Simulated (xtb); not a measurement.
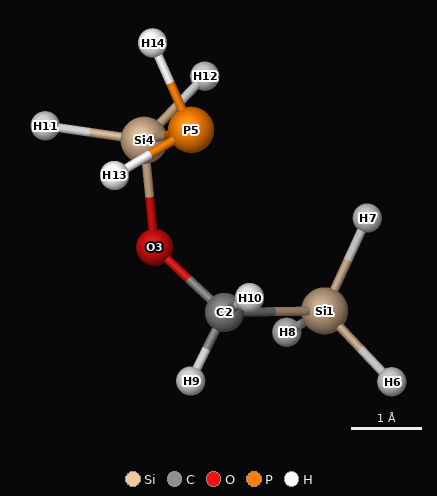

**Figure 1.** The input geometry (ball-and-stick view, seen at a tilt; atoms are numbered from 1 in the order of the input).

**Run report: CH9OPSi2, geometry relaxation (part 1 of 5)**

- system: CH9OPSi2, SMILES [SiH3]CO[SiH2]P
- method: GFN2-xTB (xtb 6.7.1)

The geometry comes from this level: GFN2-xTB.

Output
```
* xtb version 6.7.1
   ID    Z sym.   atoms
    1   14 si     1, 4
    2    6 c      2
    3    8 o      3
    4   15 p      5
    5    1 h      6-14

           -------------------------------------------------
          |                Calculation Setup                |
           -------------------------------------------------

          program call               : xtb coord --gfn 2 --opt vtight
          coordinate file            : coord
          omp threads                :                     1

           -------------------------------------------------
          |                 G F N 2 - x T B                 |
           -------------------------------------------------

      * Hamiltonian:
        H0-scaling (s, p, d)           1.850000    2.230000    2.230000
        zeta-weighting                 0.500000
      * Dispersion:
        s8                             2.700000
        a1                             0.520000
        a2                             5.000000
        s9                             5.000000
      * Repulsion:
        kExp                           1.500000    1.000000
        rExp                           1.000000
      * Coulomb:
        alpha                          2.000000
        third order                    shell-resolved
        anisotropic                    true
        a3                             3.000000
        a5                             4.000000
        cn-shift                       1.200000
        cn-exp                         4.000000
        max-rad                        5.000000

          ...................................................
          :                      SETUP                      :
          :.................................................:
          :  # basis functions                  47          :
          :  # atomic orbitals                  44          :
          :  # shells                           22          :
          :  # electrons                        32          :
          :  max. iterations                   250          :
          :  Hamiltonian                  GFN2-xTB          :
          :  restarted?                      false          :
          :  GBSA solvation                  false          :
          :  PC potential                    false          :
          :  electronic temp.          300.0000000     K    :
          :  accuracy                    1.0000000          :
          :  -> integral cutoff          0.2500000E+02      :
          :  -> integral neglect         0.1000000E-07      :
          :  -> SCF convergence          0.1000000E-05 Eh   :
          :  -> wf. convergence          0.1000000E-03 e    :
          :  Broyden damping             0.4000000          :
          :  net charge                          0          :
          :  unpaired electrons                  0          :
          ...................................................

 iter      E             dE          RMSdq      gap      omega  full diag
   1    -16.7895467 -0.167895E+02  0.779E+00    4.17       0.0  T
   2    -16.9421184 -0.152572E+00  0.387E+00    4.44       1.0  T
   3    -16.9448821 -0.276372E-02  0.281E+00    4.52       1.0  T
   4    -16.9493503 -0.446817E-02  0.911E-01    4.51       1.0  T
   5    -16.9495879 -0.237564E-03  0.701E-01    4.56       1.0  T
   6    -16.9506093 -0.102142E-02  0.241E-01    4.54       1.0  T
   7    -16.9506329 -0.236108E-04  0.614E-02    4.54       1.0  T
   8    -16.9506408 -0.789518E-05  0.281E-02    4.54       1.0  T
   9    -16.9506416 -0.796868E-06  0.983E-03    4.54       2.7  T
  10    -16.9506416 -0.218368E-07  0.383E-03    4.54       7.0  T
  11    -16.9506416 -0.610017E-08  0.127E-03    4.54      21.1  T
  12    -16.9506416 -0.482039E-09  0.861E-04    4.54      31.0  T
  13    -16.9506416 -0.254833E-08  0.185E-04    4.54     144.3  T

   *** convergence criteria satisfied after 13 iterations ***

         #    Occupation            Energy/Eh            Energy/eV
      -------------------------------------------------------------
         1        2.0000           -0.7699560             -20.9516
       ...           ...                  ...                  ...
        10        2.0000           -0.4494666             -12.2306
        11        2.0000           -0.4410267             -12.0009
        12        2.0000           -0.4403539             -11.9826
        13        2.0000           -0.4339992             -11.8097
        14        2.0000           -0.4263275             -11.6010
        15        2.0000           -0.3966921             -10.7945
        16        2.0000           -0.3744167             -10.1884 (HOMO)
        17                         -0.2076374              -5.6501 (LUMO)
        18                         -0.1951022              -5.3090
        19                         -0.1942409              -5.2856
        20                         -0.1895316              -5.1574
        21                         -0.1838819              -5.0037
       ...                                ...                  ...
        44                          1.0841080              29.5001
      -------------------------------------------------------------
                  HL-Gap            0.1667793 Eh            4.5383 eV
             Fermi-level           -0.2910271 Eh           -7.9192 eV

 SCC (total)                   0 d,  0 h,  0 min,  0.033 sec
 SCC setup                      ...        0 min,  0.000 sec (  0.725%)
 Dispersion                     ...        0 min,  0.000 sec (  0.460%)
 classical contributions        ...        0 min,  0.000 sec (  0.166%)
 integral evaluation            ...        0 min,  0.005 sec ( 14.349%)
 iterations                     ...        0 min,  0.017 sec ( 51.674%)
 molecular gradient             ...        0 min,  0.010 sec ( 31.493%)
 printout                       ...        0 min,  0.000 sec (  1.023%)

         :::::::::::::::::::::::::::::::::::::::::::::::::::::
         ::                     SUMMARY                     ::
         :::::::::::::::::::::::::::::::::::::::::::::::::::::
         :: total energy             -16.811570791383 Eh    ::
         :: gradient norm              0.000386420106 Eh/a0 ::
         :: HOMO-LUMO gap              4.538296860737 eV    ::
         ::.................................................::
         :: SCC energy               -16.950621171127 Eh    ::
         :: -> isotropic ES            0.046224430777 Eh    ::
         :: -> anisotropic ES          0.000001571099 Eh    ::
         :: -> anisotropic XC          0.002378794235 Eh    ::
         :: -> dispersion             -0.010457011725 Eh    ::
         :: repulsion energy           0.139050379744 Eh    ::
         :: add. restraining           0.000000000000 Eh    ::
         :: total charge              -0.000000000000 e     ::
         :::::::::::::::::::::::::::::::::::::::::::::::::::::

      -----------------------------------------------------------
     |                   =====================                   |
     |                        A N C O P T                        |
     |                   =====================                   |
     |               Approximate Normal Coordinate               |
     |                Rational Function Optimizer                |
      -----------------------------------------------------------
      -----------------------------------------------------------
     |                   =====================                   |
     |                        A N C O P T                        |
     |                   =====================                   |
     |               Approximate Normal Coordinate               |
     |                Rational Function Optimizer                |
      -----------------------------------------------------------

          ...................................................
          :                      SETUP                      :
          :.................................................:
          :   optimization level         verytight          :
          :   max. optcycles                   280          :
          :   ANC micro-cycles                  20          :
          :   degrees of freedom                36          :
          :.................................................:
          :   RF solver                   davidson          :
          :   write xtbopt.log                true          :
          :   linear?                        false          :
          :   energy convergence         0.1000000E-06 Eh   :
          :   grad. convergence          0.2000000E-03 Eh/α :
          :   maxmium RF displ.          1.0000000          :
          :   Hlow (freq-cutoff)         0.1000000E-01      :
          :   Hmax (freq-cutoff)         5.0000000          :
          :   S6 in model hess.         20.0000000          :
          ...................................................

generating ANC from exact Hessian ...
Using Lindh-Hessian (1995)
 Shifting diagonal of input Hessian by    9.7398406231609461E-003
 Lowest  eigenvalues of input Hessian
    0.000000    0.000000    0.000000    0.000000    0.000000    0.000000
    0.010000    0.010040    0.010764    0.011654    0.012386    0.013066
    0.013340    0.015576    0.020675    0.022362    0.026299    0.028613
 Highest eigenvalues
    0.685652    0.706391    0.920570    1.055024    1.170711    1.837856

........................................................................
.............................. CYCLE    1 ..............................
........................................................................

 iter      E             dE          RMSdq      gap      omega  full diag
   1    -16.9506416 -0.169506E+02  0.105E-04    4.54       0.0  T
   2    -16.9506416 -0.281553E-10  0.479E-05    4.54     557.9  T
   3    -16.9506416 -0.755662E-11  0.385E-05    4.54     693.3  T
     SCC iter.                  ...        0 min,  0.005 sec
     gradient                   ...        0 min,  0.010 sec
 * total energy  :   -16.8115708 Eh     change       -0.2929212E-10 Eh
   gradient norm :     0.0003860 Eh/α   predicted     0.0000000E+00 (-100.00%)
   displ. norm   :     0.0176696 α      lambda       -0.1903440E-05
   maximum displ.:     0.0135735 α      in ANC's #2, #3, #7, ...

........................................................................
.............................. CYCLE    2 ..............................
........................................................................

 iter      E             dE          RMSdq      gap      omega  full diag
   1    -16.9506013 -0.169506E+02  0.196E-02    4.54       0.0  T
   2    -16.9506014 -0.377674E-07  0.130E-02    4.54       2.0  T
   3    -16.9506014 -0.792805E-08  0.265E-03    4.54      10.1  T
   4    -16.9506014 -0.110107E-08  0.117E-03    4.54      22.9  T
   5    -16.9506014 -0.161730E-09  0.482E-04    4.54      55.5  T
   6    -16.9506014 -0.442437E-09  0.270E-04    4.54      98.9  T
     SCC iter.                  ...        0 min,  0.009 sec
     gradient                   ...        0 min,  0.010 sec
 * total energy  :   -16.8115725 Eh     change       -0.1670796E-05 Eh
   gradient norm :     0.0003282 Eh/α   predicted    -0.9531892E-06 ( -42.95%)
   displ. norm   :     0.0284428 α      lambda       -0.2549334E-05
   maximum displ.:     0.0214987 α      in ANC's #2, #3, #4, ...

........................................................................
.............................. CYCLE    3 ..............................
........................................................................

 iter      E             dE          RMSdq      gap      omega  full diag
   1    -16.9506175 -0.169506E+02  0.163E-02    4.54       0.0  T
   2    -16.9506176 -0.782582E-07  0.102E-02    4.54       2.6  T
   3    -16.9506176 -0.927817E-08  0.430E-03    4.54       6.2  T
   4    -16.9506176 -0.190582E-09  0.144E-03    4.54      18.6  T
   5    -16.9506176 -0.398122E-08  0.831E-04    4.54      32.1  T
   6    -16.9506176 -0.392049E-09  0.230E-04    4.54     116.4  T
     SCC iter.                  ...        0 min,  0.008 sec
     gradient                   ...        0 min,  0.009 sec
 * total energy  :   -16.8115754 Eh     change       -0.2950894E-05 Eh
   gradient norm :     0.0004208 Eh/α   predicted    -0.1275880E-05 ( -56.76%)
   displ. norm   :     0.0393724 α      lambda       -0.2711608E-05
   maximum displ.:     0.0283271 α      in ANC's #2, #3, #4, ...

........................................................................
.............................. CYCLE    4 ..............................
........................................................................

 iter      E             dE          RMSdq      gap      omega  full diag
   1    -16.9506515 -0.169507E+02  0.192E-02    4.54       0.0  T
   2    -16.9506515 -0.822817E-07  0.125E-02    4.54       2.1  T
   3    -16.9506516 -0.156952E-07  0.487E-03    4.55       5.5  T
   4    -16.9506516 -0.189727E-08  0.154E-03    4.54      17.4  T
   5    -16.9506516 -0.118729E-08  0.107E-03    4.54      25.1  T
   6    -16.9506516 -0.125965E-08  0.311E-04    4.54      85.9  T
   7    -16.9506516 -0.274625E-10  0.137E-04    4.54     195.8  T
     SCC iter.                  ...        0 min,  0.008 sec
     gradient                   ...        0 min,  0.009 sec
 * total energy  :   -16.8115784 Eh     change       -0.3021441E-05 Eh
   gradient norm :     0.0004866 Eh/α   predicted    -0.1355682E-05 ( -55.13%)
   displ. norm   :     0.0478920 α      lambda       -0.2738342E-05
   maximum displ.:     0.0333081 α      in ANC's #2, #3, #4, ...

........................................................................
.............................. CYCLE    5 ..............................
........................................................................

 iter      E             dE          RMSdq      gap      omega  full diag
   1    -16.9506452 -0.169506E+02  0.299E-02    4.54       0.0  T
   2    -16.9506453 -0.790268E-07  0.193E-02    4.54       1.4  T
   3    -16.9506453  0.394149E-09  0.442E-03    4.54       6.0  T
   4    -16.9506453 -0.199078E-07  0.244E-03    4.54      10.9  T
   5    -16.9506453 -0.117013E-07  0.842E-04    4.54      31.7  T
   6    -16.9506453 -0.174023E-09  0.354E-04    4.54      75.6  T
     SCC iter.                  ...        0 min,  0.007 sec
     gradient                   ...        0 min,  0.009 sec
 * total energy  :   -16.8115808 Eh     change       -0.2407321E-05 Eh
   gradient norm :     0.0003874 Eh/α   predicted    -0.1369015E-05 ( -43.13%)
   displ. norm   :     0.0410835 α      lambda       -0.2273940E-05
   maximum displ.:     0.0295146 α      in ANC's #2, #3, #4, ...
```

The xtb run behind this (14 atoms in its input) took 0.54 s of wall time on one thread of Intel Xeon at 2.5 GHz (Skylake/Cascade Lake). Command: `xtb coord --gfn 2 --opt vtight > xtb.out 2> xtb.err`. The host was shared, so the time is rough.
